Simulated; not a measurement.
# How the atoms sit in SnGeTe₂

SnGeTe₂ (space group P4̄m2, No. 115), with a = 4.069 Å and c = 8.318 Å. This is the relaxed structure, by PBEsol.

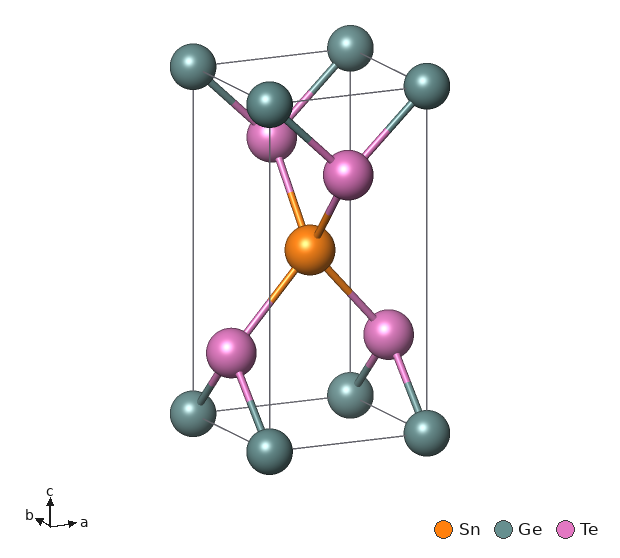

The frame is the conventional cell.

Each Sn has four Te neighbours, 3.03 Å away. Each Ge is bound to four Te. Each Te is bound to two Ge and two Sn. Taken together, the bonds run through the whole crystal in three dimensions.

The conventional cell holds 1 formula unit in 137.7 Å³, which makes a density of 5.38 g/cm³. This arrangement was built for the calculation; it isn't taken from a measured crystal.

Measured cost: 51 s on 2 threads of Arm Neoverse V1, shared host (cell relaxation, PBEsol, SnGeTe2, 4 atoms, k-mesh 10×10×6, cutoff 420 eV).
